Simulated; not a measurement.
**LuSb: what a guessed cell relaxes into**

Where does this trial cell of LuSb go when cell and atoms are let free?

Program: an electronic-structure code. Level of theory: DFT PBE, scalar-relativistic, plane waves, PAW. These are calculated values, not measurements.

## (1) The system as given

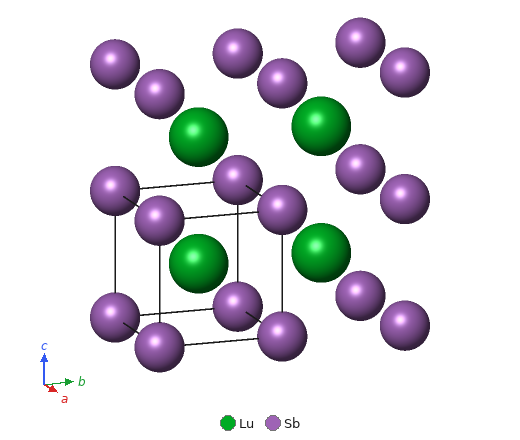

Start, viewed slightly off an axis; lutetium green, antimony purple. 1×2×2 cells are drawn. Atoms on the faces are drawn again on the opposite ones.

Structure file:

```cif
data_structure
_symmetry_space_group_name_H-M 'P 1'
_symmetry_Int_Tables_number 1
_cell_length_a 3.9827
_cell_length_b 3.9827
_cell_length_c 3.9827
_cell_angle_alpha 90.000
_cell_angle_beta 90.000
_cell_angle_gamma 90.000
_cell_volume 63.17
loop_
_atom_site_label
_atom_site_type_symbol
_atom_site_fract_x
_atom_site_fract_y
_atom_site_fract_z
_atom_site_occupancy
Lu1 Lu 0.50000 0.50000 0.50000 1
Sb1 Sb 0.00000 0.00000 0.00000 1
```

The cell is invented: species swapped into a database cell of NdAl (Pm-3m, No. 221), with Lu on the Nd sites and Sb on the Al sites. The dimensions are guesses.

## (2) The guess as it stands, on a coarse mesh

File input.yaml:

```yaml
crystal:
  lattice:
    - [3.98267639, 0.0, 0.0]
    - [0.0, 3.98267639, 0.0]
    - [0.0, 0.0, 3.98267639]
  atoms:
    - { symbol: Lu, position: [0.5, 0.5, 0.5] }
    - { symbol: Sb, position: [0.0, 0.0, 0.0] }
basis:
  ecutwfc: 420
kpoints:
  mp_grid: { grid: [4, 4, 4] }
hamiltonian:
  xc: pbe
scf:
  occupations: { method: gaussian, width: 0.1 }
  lower_state_search: "off"
output:
  forces: true
  stress: true
  eigenvalues: true
```

Run with:

```console
dft run input.yaml --threads 1 --pin off --max-ram 2560MiB --backend cpu --events-out ev --progress --plain --runs-dir out
```

Output, cut to the lines that bear on the results:

```text
[...]
SCF converged after 10 iterations
Free energy (F): -21217.766405 eV
[...]
E sigma→0 (E₀):  -21217.755672 eV
Entropy (-TS):   -0.021466 eV (-10.733 meV/atom)
Fermi energy:    11.125591 eV
[...]
--- Forces (eV/Å), atoms counted from 1 ---
  atom   1  Lu    -0.00000000    -0.00000000    -0.00000000
  atom   2  Sb    -0.00000000     0.00000000     0.00000000
[...]
--- Stress (GPa, compression-positive) ---
       -8.149901       0.000000       0.000000
        0.000000      -8.149901       0.000000
        0.000000       0.000000      -8.149901
  P = ⅓ Tr σ = -8.1499 GPa (-81.499 kbar)
--- Band table (eV; the first three rows and the last of 10) ---
  k-point 0: bands = ["-46.2995", "-17.3012", "-17.3012", "-17.2978", "-17.2978", "-17.2978", "-16.8904", "-16.8904", "-16.8904", "0.9442", "4.9885", "4.9885", "4.9885", "4.9924", "4.9924", "4.9924", "5.0055", "10.8721", "10.8721", "11.1966", "11.1966", "11.1966", "11.9626", "14.0974"]
[...]
```

Run time: 1.4 s. Hardware: 1 thread of Arm Neoverse V2, shared host; peak memory 0.3 GiB.

From the probe: pressure -8.1 GPa, largest force 0.00 eV/Å, gap on this mesh none (metal). A guess like this is first relaxed loosely on the coarse mesh.

## (3) Coarse relaxation

Changes to input.yaml since step 2:

```diff
@@ -21 +21,6 @@
   eigenvalues: true
+relax:
+  adjacent_minimum: "off"
+  f_tol: 0.04
+  max_steps: 70
+  cell: { stress_tol: 0.4 }
```

Run with:

```console
dft run input.yaml --threads 1 --pin off --max-ram 2560MiB --backend cpu --events-out ev --progress --plain --runs-dir out
```

Output:

```text
Warning: RAYON_NUM_THREADS=1 ignored (pool sized by the plan → 1); use --threads N
Engine: dft, aarch64-unknown-linux-gnu
Pseudopotentials: kind: paw
Pseudopotential: Lu, paw, valence charge 25, recommended cutoff 420 eV (normal), Lu.paw
Pseudopotential: Sb, paw, valence charge 15, recommended cutoff 420 eV (normal), Sb.paw
Functional definition: PBE
  parameter kappa = 0.804
  parameter beta = 0.06672455060314922
  exchange = pbe_x(kappa = kappa, mu = beta*pi^2/3)
  correlation = pbe_c(beta = beta)
Crystal: 2 atoms, lattice volume = 63.172 Å³
Basis set: ecut = 420 eV, 1237 PW (Γ), exchange–correlation on 54×54×54 points (8 copies of the dense FFT grid, shifted against one another)
Bands: 24, of which v1, the nominal top of the filled ones, is band 20 counted from 1 (19 counted from 0)
Symmetry: 48 space group operations
Space group: Pm-3m (ITA 221), of the structure as read, at distance tolerance 4.0e-5 Å
k-points: 10 of 64
Non-local potential: Lu, projectors of the file, l = 0: 3, l = 1: 2, l = 2: 2, l = 3: 3
Non-local potential: Sb, projectors of the file, l = 0: 2, l = 1: 2, l = 2: 2, l = 3: 2
PAW form: soft (Blöchl's): semilocal exchange-correlation on the pseudo side does not see the compensation charge
PAW one-centre angular grid: Lu, 590 points (default); XC on 64 Gauss nodes
PAW one-centre angular grid: Sb, 590 points (default); XC on 64 Gauss nodes
Initial density: superposition of atomic densities (neutral atoms: chi_scale 0, normalization atom), corrected by the library's trained network
Initial wavefunctions: pseudopotential atomic-orbital guess
Functional: x = pbe(κ = 0.804, μ = 0.2195149727645171), c = pbe(β = 0.06672455060314922)
SCF iter   1: F=—  HF=-21217.770814 eV  |F-HF|=—  |Δ(HF+E_count)|=         —  Δρ=3.87e-3  dr2=1.58e-2  ethr=1.77e-3  ⟨swp⟩=5.6  Hψ=1086  notcnv=0
preconditioner: auto → Kerker (q_TF=auto, 2.528 Å⁻¹)  [metal: Δε(μ)=0.106 eV  Ē_g=17.015 eV  σ=0.100 eV  W_gap=0.44  n_scr=18 (ndim 8)  ℏωp=28.8 eV  f_vac=0.000  D(μ)=4.03/eV (n_scr^D=32)]
SCF iter   2: F=—  HF=-21217.767140 eV  |F-HF|=—  |Δ(HF+E_count)|=   3.67e-3  Δρ=2.41e-3  dr2=5.72e-3  ethr=3.95e-5  ⟨swp⟩=2.0  Hψ=530  notcnv=0
SCF iter   3: F=—  HF=-21217.766404 eV  |F-HF|=—  |Δ(HF+E_count)|=   7.36e-4  Δρ=1.45e-3  dr2=1.34e-3  ethr=1.43e-5  ⟨swp⟩=2.2  Hψ=408  notcnv=0
SCF iter   4: F=—  HF=-21217.766349 eV  |F-HF|=—  |Δ(HF+E_count)|=   5.56e-5  Δρ=6.47e-4  dr2=2.24e-4  ethr=3.35e-6  ⟨swp⟩=2.0  Hψ=386  notcnv=0
SCF iter   5: F=—  HF=-21217.766453 eV  |F-HF|=—  |Δ(HF+E_count)|=   1.05e-4  Δρ=2.10e-4  dr2=1.89e-5  ethr=5.61e-7  ⟨swp⟩=3.0  Hψ=468  notcnv=0
SCF iter   6: F=—  HF=-21217.766415 eV  |F-HF|=—  |Δ(HF+E_count)|=   3.85e-5  Δρ=8.81e-5  dr2=4.35e-6  ethr=4.71e-8  ⟨swp⟩=3.0  Hψ=586  notcnv=0
SCF iter   7: F=—  HF=-21217.766407 eV  |F-HF|=—  |Δ(HF+E_count)|=   7.34e-6  Δρ=4.78e-5  dr2=1.18e-6  ethr=1.09e-8  ⟨swp⟩=2.3  Hψ=414  notcnv=0
SCF iter   8: F=—  HF=-21217.766406 eV  |F-HF|=—  |Δ(HF+E_count)|=   1.66e-6  Δρ=1.29e-5  dr2=1.09e-7  ethr=2.96e-9  ⟨swp⟩=3.0  Hψ=499  notcnv=0
SCF iter   9: F=—  HF=-21217.766405 eV  |F-HF|=—  |Δ(HF+E_count)|=   3.23e-7  Δρ=3.48e-6  dr2=4.57e-9  ethr=2.50e-10  ⟨swp⟩=7.5  Hψ=1367  notcnv=0
SCF iter  10: F=-21217.766405 eV  HF=-21217.766405 eV  |F-HF|=1.42e-10  |Δ(HF+E_count)|=   5.30e-8  Δρ=8.14e-7  dr2=3.25e-10  ethr=1.14e-11  ⟨swp⟩=5.0  Hψ=996  notcnv=0
SCF 1 converged in 10 iterations: F = -21217.766405 eV  dr2 = 3.25e-10
relax step   1: F+E_penalty+E_count = -21217.76640543 eV  Δ(F+E_penalty+E_count) = +0.000e0 eV  max|allowed force component| = 1.078e-29 eV/Å  Δτ_max = 0.0000 Å  P = -8.150 GPa  Ω = 63.172 Å³  (10 SCF iters, dr2 threshold 1.00e-7 eV, accepted)
Crystal: 2 atoms, lattice volume = 54.376 Å³
Basis set: ecut = 420 eV, 1045 PW (Γ), exchange–correlation on 54×54×54 points (8 copies of the dense FFT grid, shifted against one another)
Initial density: handed on by an earlier stage of this run
Initial wavefunctions: those handed on with the density
iter 1 solved again at ethr=4.08e-4 eV; its pass at ethr=3.10e-3 eV (dr2=1.63e-1 eV) is discarded
SCF iter   1: F=—  HF=-21218.129188 eV  |F-HF|=—  |Δ(HF+E_count)|=         —  Δρ=1.03e-2  dr2=1.68e-1  ethr=4.08e-4  ⟨swp⟩=1.9  Hψ=1787  notcnv=0
preconditioner: auto → Kerker (q_TF=auto, 2.592 Å⁻¹)  [metal: Δε(μ)=0.051 eV  Ē_g=17.124 eV  σ=0.100 eV  W_gap=0.27  n_scr=18 (ndim 8)  ℏωp=31.0 eV  f_vac=0.000  D(μ)=5.71/eV (n_scr^D=80)]
SCF iter   2: F=—  HF=-21218.095128 eV  |F-HF|=—  |Δ(HF+E_count)|=   3.41e-2  Δρ=5.63e-3  dr2=5.09e-2  ethr=4.08e-4  ⟨swp⟩=2.3  Hψ=335  notcnv=0
SCF iter   3: F=—  HF=-21218.084252 eV  |F-HF|=—  |Δ(HF+E_count)|=   1.09e-2  Δρ=1.16e-3  dr2=8.89e-4  ethr=1.27e-4  ⟨swp⟩=2.0  Hψ=447  notcnv=0
SCF iter   4: F=—  HF=-21218.082330 eV  |F-HF|=—  |Δ(HF+E_count)|=   1.92e-3  Δρ=1.12e-3  dr2=3.75e-4  ethr=2.22e-6  ⟨swp⟩=3.0  Hψ=519  notcnv=0
SCF iter   5: F=—  HF=-21218.082543 eV  |F-HF|=—  |Δ(HF+E_count)|=   2.13e-4  Δρ=3.96e-4  dr2=9.02e-5  ethr=9.37e-7  ⟨swp⟩=2.3  Hψ=482  notcnv=0
SCF iter   6: F=—  HF=-21218.082464 eV  |F-HF|=—  |Δ(HF+E_count)|=   7.84e-5  Δρ=1.25e-4  dr2=8.48e-6  ethr=2.25e-7  ⟨swp⟩=2.5  Hψ=480  notcnv=0
SCF iter   7: F=—  HF=-21218.082452 eV  |F-HF|=—  |Δ(HF+E_count)|=   1.24e-5  Δρ=5.80e-5  dr2=1.60e-6  ethr=2.12e-8  ⟨swp⟩=3.2  Hψ=583  notcnv=0
SCF iter   8: F=—  HF=-21218.082452 eV  |F-HF|=—  |Δ(HF+E_count)|=   2.30e-7  Δρ=2.64e-5  dr2=3.38e-7  ethr=4.01e-9  ⟨swp⟩=2.2  Hψ=440  notcnv=0
SCF iter   9: F=-21218.082452 eV  HF=-21218.082452 eV  |F-HF|=1.51e-8  |Δ(HF+E_count)|=   3.63e-8  Δρ=9.63e-6  dr2=3.28e-8  ethr=5.00e-10  ⟨swp⟩=7.8  Hψ=1344  notcnv=0
SCF 2 converged in 9 iterations: F = -21218.082452 eV  dr2 = 3.28e-8
relax step   2: F+E_penalty+E_count = -21218.08245157 eV  Δ(F+E_penalty+E_count) = -3.160e-1 eV  max|allowed force component| = 4.306e-30 eV/Å  Δτ_max = 0.0000 Å  P = -2.381 GPa  Ω = 54.376 Å³  energy of the carried Pulay correction = +2.060e-3 eV  (9 SCF iters, dr2 threshold 2.00e-7 eV, accepted)
Crystal: 2 atoms, lattice volume = 51.426 Å³
Basis set: ecut = 420 eV, 1021 PW (Γ), exchange–correlation on 54×54×54 points (8 copies of the dense FFT grid, shifted against one another)
iter 1 solved again at ethr=3.67e-5 eV; its pass at ethr=3.10e-3 eV (dr2=1.47e-2 eV) is discarded
SCF iter   1: F=—  HF=-21218.100119 eV  |F-HF|=—  |Δ(HF+E_count)|=         —  Δρ=3.25e-3  dr2=1.54e-2  ethr=3.67e-5  ⟨swp⟩=1.9  Hψ=1658  notcnv=0
preconditioner: auto → Kerker (q_TF=auto, 2.616 Å⁻¹)  [metal: Δε(μ)=0.056 eV  Ē_g=17.238 eV  σ=0.100 eV  W_gap=0.31  n_scr=18 (ndim 8)  ℏωp=31.9 eV  f_vac=0.000  D(μ)=4.94/eV (n_scr^D=80)]
SCF iter   2: F=—  HF=-21218.096787 eV  |F-HF|=—  |Δ(HF+E_count)|=   3.33e-3  Δρ=1.96e-3  dr2=5.52e-3  ethr=3.67e-5  ⟨swp⟩=1.9  Hψ=255  notcnv=0
SCF iter   3: F=—  HF=-21218.095433 eV  |F-HF|=—  |Δ(HF+E_count)|=   1.35e-3  Δρ=3.87e-4  dr2=9.26e-5  ethr=1.38e-5  ⟨swp⟩=2.6  Hψ=445  notcnv=0
SCF iter   4: F=—  HF=-21218.095536 eV  |F-HF|=—  |Δ(HF+E_count)|=   1.03e-4  Δρ=5.24e-4  dr2=8.50e-5  ethr=2.32e-7  ⟨swp⟩=3.0  Hψ=542  notcnv=0
SCF iter   5: F=—  HF=-21218.095452 eV  |F-HF|=—  |Δ(HF+E_count)|=   8.48e-5  Δρ=1.10e-4  dr2=1.02e-5  ethr=2.12e-7  ⟨swp⟩=3.0  Hψ=536  notcnv=0
SCF iter   6: F=—  HF=-21218.095443 eV  |F-HF|=—  |Δ(HF+E_count)|=   8.44e-6  Δρ=4.01e-5  dr2=7.54e-7  ethr=2.54e-8  ⟨swp⟩=2.5  Hψ=536  notcnv=0
SCF iter   7: F=—  HF=-21218.095443 eV  |F-HF|=—  |Δ(HF+E_count)|=   5.77e-9  Δρ=1.51e-5  dr2=1.35e-7  ethr=5.00e-10  ⟨swp⟩=8.3  Hψ=1475  notcnv=0
SCF iter   8: F=-21218.095443 eV  HF=-21218.095443 eV  |F-HF|=1.36e-8  |Δ(HF+E_count)|=   1.26e-8  Δρ=8.14e-6  dr2=3.97e-8  ethr=3.38e-10  ⟨swp⟩=4.8  Hψ=939  notcnv=0
SCF 3 converged in 8 iterations: F = -21218.095443 eV  dr2 = 3.97e-8
relax step   3: F+E_penalty+E_count = -21218.09544312 eV  Δ(F+E_penalty+E_count) = -1.299e-2 eV  max|allowed force component| = 1.515e-28 eV/Å  Δτ_max = 0.0000 Å  P = +1.238 GPa  Ω = 51.426 Å³  energy of the carried Pulay correction = +2.821e-3 eV  (8 SCF iters, dr2 threshold 2.00e-7 eV, accepted)
Crystal: 2 atoms, lattice volume = 52.399 Å³
iter 1 solved again at ethr=3.67e-6 eV; its pass at ethr=3.10e-3 eV (dr2=1.47e-3 eV) is discarded
SCF iter   1: F=—  HF=-21218.099164 eV  |F-HF|=—  |Δ(HF+E_count)|=         —  Δρ=1.03e-3  dr2=1.54e-3  ethr=3.67e-6  ⟨swp⟩=2.0  Hψ=1592  notcnv=0
preconditioner: auto → Kerker (q_TF=auto, 2.608 Å⁻¹)  [metal: Δε(μ)=0.074 eV  Ē_g=17.245 eV  σ=0.100 eV  W_gap=0.40  n_scr=18 (ndim 8)  ℏωp=31.6 eV  f_vac=0.000  D(μ)=3.93/eV (n_scr^D=32)]
SCF iter   2: F=—  HF=-21218.098818 eV  |F-HF|=—  |Δ(HF+E_count)|=   3.46e-4  Δρ=6.63e-4  dr2=6.55e-4  ethr=3.67e-6  ⟨swp⟩=1.9  Hψ=254  notcnv=0
SCF iter   3: F=—  HF=-21218.098649 eV  |F-HF|=—  |Δ(HF+E_count)|=   1.70e-4  Δρ=1.87e-4  dr2=2.71e-5  ethr=1.64e-6  ⟨swp⟩=2.9  Hψ=479  notcnv=0
SCF iter   4: F=—  HF=-21218.098653 eV  |F-HF|=—  |Δ(HF+E_count)|=   4.58e-6  Δρ=8.73e-5  dr2=4.37e-6  ethr=6.78e-8  ⟨swp⟩=3.5  Hψ=562  notcnv=0
SCF iter   5: F=—  HF=-21218.098644 eV  |F-HF|=—  |Δ(HF+E_count)|=   8.95e-6  Δρ=5.37e-5  dr2=2.73e-6  ethr=1.09e-8  ⟨swp⟩=3.0  Hψ=542  notcnv=0
SCF iter   6: F=—  HF=-21218.098643 eV  |F-HF|=—  |Δ(HF+E_count)|=   9.06e-7  Δρ=1.61e-5  dr2=2.14e-7  ethr=6.82e-9  ⟨swp⟩=2.0  Hψ=432  notcnv=0
SCF iter   7: F=-21218.098643 eV  HF=-21218.098643 eV  |F-HF|=2.26e-8  |Δ(HF+E_count)|=   9.17e-8  Δρ=5.37e-6  dr2=2.27e-8  ethr=5.00e-10  ⟨swp⟩=7.8  Hψ=1351  notcnv=0
SCF 4 converged in 7 iterations: F = -21218.098643 eV  dr2 = 2.27e-8
relax step   4: F+E_penalty+E_count = -21218.09864320 eV  Δ(F+E_penalty+E_count) = -3.200e-3 eV  max|allowed force component| = 1.052e-29 eV/Å  Δτ_max = 0.0000 Å  P = -0.078 GPa  Ω = 52.399 Å³  energy of the carried Pulay correction = +2.566e-3 eV  (7 SCF iters, dr2 threshold 2.00e-7 eV, accepted)
Initial wavefunctions: pseudopotential atomic-orbital guess (no wavefunctions were taken with the density)
iter 1 solved again at ethr=5.18e-8 eV; its pass at ethr=3.10e-3 eV (dr2=2.07e-5 eV) is discarded
SCF iter   1: F=—  HF=-21218.096593 eV  |F-HF|=—  |Δ(HF+E_count)|=         —  Δρ=1.62e-4  dr2=1.79e-6  ethr=5.18e-8  ⟨swp⟩=5.2  Hψ=2129  notcnv=0
preconditioner: auto → Kerker (q_TF=auto, 2.608 Å⁻¹)  [metal: Δε(μ)=0.071 eV  Ē_g=17.235 eV  σ=0.100 eV  W_gap=0.38  n_scr=18 (ndim 8)  ℏωp=31.6 eV  f_vac=0.000  D(μ)=4.05/eV (n_scr^D=32)]
SCF iter   2: F=—  HF=-21218.096591 eV  |F-HF|=—  |Δ(HF+E_count)|=   1.51e-6  Δρ=1.09e-4  dr2=2.23e-6  ethr=4.47e-9  ⟨swp⟩=3.0  Hψ=584  notcnv=0
SCF iter   3: F=—  HF=-21218.096591 eV  |F-HF|=—  |Δ(HF+E_count)|=   6.71e-8  Δρ=6.26e-5  dr2=3.83e-7  ethr=4.47e-9  ⟨swp⟩=2.2  Hψ=445  notcnv=0
SCF iter   4: F=—  HF=-21218.096592 eV  |F-HF|=—  |Δ(HF+E_count)|=   5.23e-7  Δρ=1.74e-5  dr2=3.65e-8  ethr=9.56e-10  ⟨swp⟩=2.2  Hψ=402  notcnv=0
SCF iter   5: F=—  HF=-21218.096592 eV  |F-HF|=—  |Δ(HF+E_count)|=   5.78e-8  Δρ=3.43e-6  dr2=8.52e-10  ethr=3.20e-12  ⟨swp⟩=6.2  Hψ=1626  notcnv=0
SCF iter   6: F=-21218.096592 eV  HF=-21218.096592 eV  |F-HF|=5.82e-11  |Δ(HF+E_count)|=   2.99e-9  Δρ=8.03e-7  dr2=1.21e-10  ethr=2.13e-12  ⟨swp⟩=5.4  Hψ=1048  notcnv=0
SCF 5 converged in 6 iterations: F = -21218.096592 eV  dr2 = 1.21e-10
relax step   5: F+E_penalty+E_count = -21218.09659188 eV  Δ(F+E_penalty+E_count) = +2.051e-3 eV  max|allowed force component| = 4.996e-30 eV/Å  Δτ_max = 0.0000 Å  P = -0.100 GPa  Ω = 52.399 Å³  stress off target by 9.97e-2 GPa  SCF on the basis re-selected at this cell (its energy is not comparable with the rows above)  (6 SCF iters)
basis re-selected at this cell: Δ(F+E_penalty+E_count) = +2.051e-3 eV, ΔP = -0.022 GPa vs the last step (what re-selecting the basis moved, of the pressure what is left beyond the Pulay correction that the steps carried, after the strain that the cell walked since its last selection, with what the two solves' SCF thresholds leave and, on support functions, any second-order correction that the steps lacked; it is no measure of the basis error at this ecutwfc). This SCF's stress stands 9.97e-2 GPa from its target on what of the cell is left free (relax.cell.stress_tol is 4.00e-1 GPa) and its largest allowed force component is 5.00e-30 eV/Å (relax.f_tol is 4.00e-2 eV/Å): within both
SCF converged after 6 iterations
Free energy (F): -21218.096592 eV
Harris-Foulkes:  -21218.096592 eV  (|F-HF|=5.82e-11)
Internal energy: -21218.076356 eV  (E = F + TS)
E sigma→0 (E₀):  -21218.086474 eV
Entropy (-TS):   -0.020236 eV (-10.118 meV/atom)
Fermi energy:    13.923936 eV
--- Per-component energies (eV) ---
  E_band       = -117.161737
  E_kinetic    = 626.121509
  E_local      = -8172.930421  (includes V_loc(G=0)·N_el)
  E_nonlocal   = 939.351701
  E_hartree    = 3494.438309
  E_xc         = -357.238507
  E_vxc        = -355.470046  (∫ρ·V_xc dr)
  E_paw        = -11950.371092  (= ΣΔE_a)
  E_vpaw       = -143.111853  (= ΣTr[D̂ρ^β])
  E_aug_tail   = 0.000034  (compensation charges beyond the density's cutoff)
  E_ewald      = -5797.447889
  E_smearing   = -0.020236  (= −TS)
  E_closure    = -0.000000  (closes the sum)
  Σ components = -21218.096592   (vs F -21218.096592, Δ=0.00e0)
--- Forces (eV/Å), atoms counted from 1 ---
  atom   1  Lu     0.00000000     0.00000000     0.00000000
  atom   2  Sb     0.00000000     0.00000000     0.00000000
  max |Σ_I F_I| component: 1.10e-29 eV/Å
--- Stress (GPa, compression-positive) ---
       -0.099664       0.000000      -0.000000
        0.000000      -0.099664       0.000000
       -0.000000       0.000000      -0.099664
  P = ⅓ Tr σ = -0.0997 GPa (-0.997 kbar)
--- Band table (eV; the first three rows and the last of 10) ---
  k-point 0: bands = ["-42.8485", "-14.6094", "-14.6094", "-14.6005", "-14.6005", "-14.6005", "-13.4741", "-13.4741", "-13.4741", "2.8140", "8.3950", "8.3950", "8.3950", "8.3994", "8.3994", "8.3994", "8.4158", "13.3659", "13.3659", "14.2098", "14.2098", "14.2098", "16.3019", "17.5172"]
  k-point 1: bands = ["-42.8469", "-14.6106", "-14.6106", "-14.6089", "-14.6001", "-14.5986", "-13.5371", "-13.4602", "-13.4602", "3.4469", "8.3762", "8.3924", "8.4006", "8.4006", "8.4108", "8.4108", "8.4134", "10.2799", "13.6874", "13.6874", "13.7177", "15.5183", "17.6232", "18.4555"]
  k-point 2: bands = ["-42.8453", "-14.6206", "-14.6206", "-14.6084", "-14.5998", "-14.5879", "-13.5988", "-13.4464", "-13.4464", "4.4367", "8.0542", "8.3858", "8.3943", "8.4036", "8.4036", "8.4110", "8.4257", "8.4257", "13.2649", "13.2649", "14.1742", "17.7356", "18.5725", "19.0328"]
  k-point 9: bands = ["-42.8391", "-14.6410", "-14.6410", "-14.6410", "-14.5717", "-14.5717", "-13.5351", "-13.5351", "-13.5351", "6.3460", "8.3982", "8.3982", "8.3982", "8.4209", "8.4209", "8.4209", "8.5207", "9.9892", "9.9892", "9.9892", "16.3098", "16.3098", "16.3098", "18.7239"]
--- Relaxed structure (4 steps of the walk, 4 accepted, 1 SCFs on fresh bases) ---
  F+E_penalty+E_count = -21218.09659188 eV   max|allowed force component| = 4.996e-30 eV/Å   (the final SCF, on the basis selected at the relaxed cell)
  cell:  # Å, volume = 52.3985 Å³
    - [3.7420225439239174, 1.917905236285622e-33, -4.172848212839012e-34]
    - [2.046300565911438e-33, 3.742022543923918, -3.209883240645393e-35]
    - [-1.4123486258839729e-33, -3.209883240645393e-35, 3.742022543923918]
  atoms:
    - { symbol: Lu, position: [0.5, 0.5, 0.5] }
    - { symbol: Sb, position: [-3.0223550631432425e-36, -1.007451687910649e-36, -2.0149033754731153e-36] }
```

Run time: 6.5 s. Hardware: 1 thread of Arm Neoverse V2, shared host; peak memory 0.32 GiB.

The steps of the relaxation:

```
step  E - E(step 1) (eV/cell)  largest force component (eV/Å)  pressure (GPa)  volume (Å³)
   1                   0.0000                          0.0000           -8.15        63.17
   2                  -0.3160                          0.0000           -2.38        54.38
   3                  -0.3290                          0.0000            1.24        51.43
   4                  -0.3322                          0.0000           -0.08        52.40
   5                  -0.3302                          0.0000           -0.10        52.40
```

Step 1 is the start. Step 5 repeats the geometry before it on a plane-wave basis chosen anew for that cell, so its energy need not be comparable with the rows above.

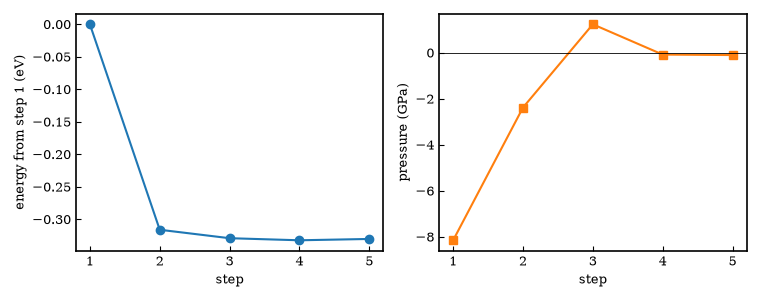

Energy and pressure along the relaxation.

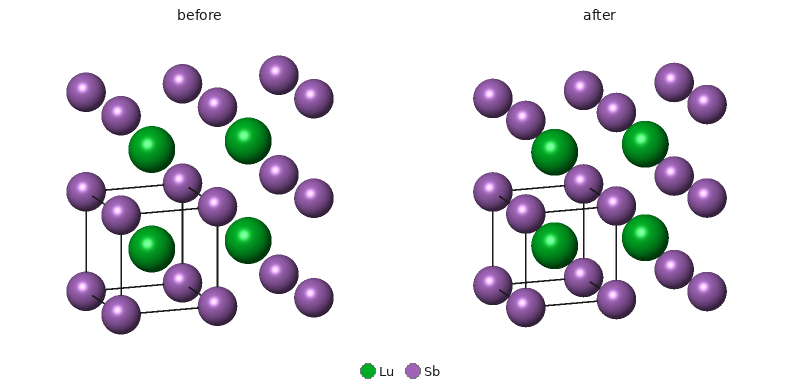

Before and after, at one scale.

|  | before | after | change |
| --- | --- | --- | --- |
| a (Å) | 3.983 | 3.742 | -6.0 % |
| b (Å) | 3.983 | 3.742 | -6.0 % |
| c (Å) | 3.983 | 3.742 | -6.0 % |
| volume (Å³/atom) | 31.59 | 26.20 | -17.1 % |
| shortest distance (Å) | 3.449 | 3.241 | -6.0 % |
| space group (0.01 Å) | Pm-3m | Pm-3m | same |

Forces and stress were held to the start's 48 operations: a distortion of lower symmetry was not tested.

(Part 1 of 2 ends here.)
